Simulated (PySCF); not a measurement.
**C5H15FSi3: density, localisation and related maps**

```xyz
24

C     3.1001    0.7566    0.5461
Si    2.5858   -0.7456   -0.4922
C     0.8468   -1.3400    0.0185
C    -0.2141   -0.2422    0.1132
C    -1.5366   -0.8085    0.6528
C    -2.6352    0.2564    0.7395
Si   -2.7927    1.1454   -0.9513
Si   -0.6138    0.6709   -1.5260
F     0.3595    1.9701   -1.6299
H     2.9682    0.5769    1.6099
H     2.5148    1.6317    0.2792
H     4.1450    1.0018    0.3819
H     2.6089   -0.4012   -1.9197
H     3.5187   -1.8594   -0.2580
H     0.9207   -1.8409    0.9896
H     0.5063   -2.1041   -0.6844
H     0.1401    0.5043    0.8355
H    -1.3727   -1.2494    1.6421
H    -1.8690   -1.6178   -0.0061
H    -3.5691   -0.2065    1.0588
H    -2.3667    0.9765    1.5157
H    -3.2200    2.5363   -0.7599
H    -3.8224    0.4903   -1.7698
H    -0.2142   -0.0819   -2.7110
```

Geometry: GFN2-xTB.

These are results of PBE0/pcSseg-1, SCF density, gas phase, non-relativistic (PySCF 2.14.0), not measurements.

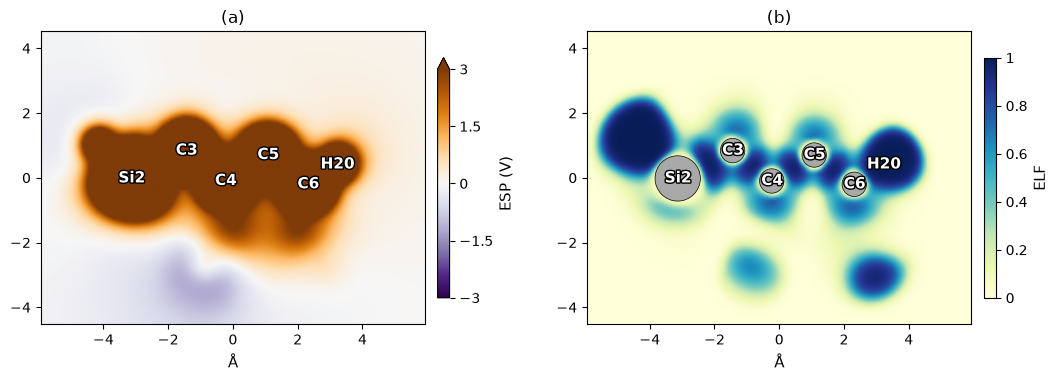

Figure 1. (a) molecular electrostatic potential; (b) electron localisation function on the plane of atoms C4, C5 and C6. Grey discs cover the atomic cores in the ELF map.

**Read the bonding off the picture.**

The plane passes through Si, C and H nuclei.
C–C (1.53 Å): the ELF peaks at about 0.95 between the atoms, as expected for a covalent bond.
C–Si (1.91 Å): the ELF peaks at about 0.95 between the atoms; a shared electron pair.
C–H (1.09 Å): the ELF climbs to about 1 towards the hydrogen, as it does in any bond to H: a covalent bond by its length.
In this plane, outside the dense part of the molecule, the potential is most negative (−1.2 V) near F9, which lies off the plane.

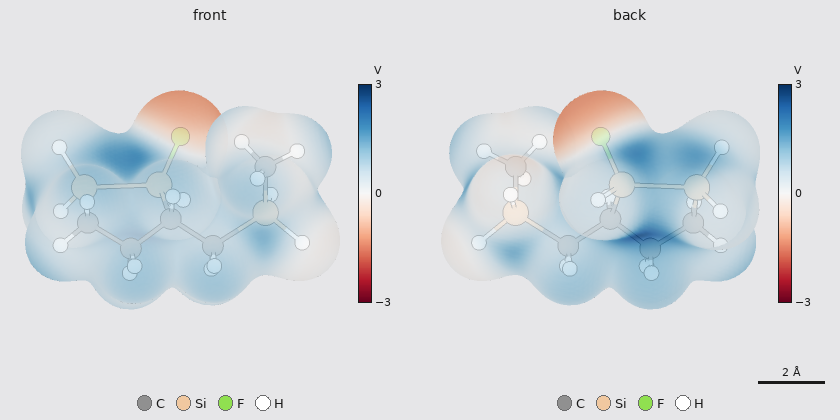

Figure 2. The molecular electrostatic potential painted on the density surface at 0.004 e/bohr³, seen from the front and from behind; red is negative and blue positive.

**Which sites attract a positive test charge, and which a negative one?**

A positive charge is drawn to the negative regions and a negative charge to the positive ones. The most negative region (about −1.3 V) lies over F9, the most positive (about +2.3 V) over Si8.

**How polar is the molecule by this calculation?**

Its dipole moment is 2.04 D.

The PBE0/pcSseg-1 NMR shielding run behind this (24 atoms in its input) took 95 s of wall time on one thread of Arm Neoverse V1, with a peak memory of 1.1 GiB. The host was shared, so the time is rough.
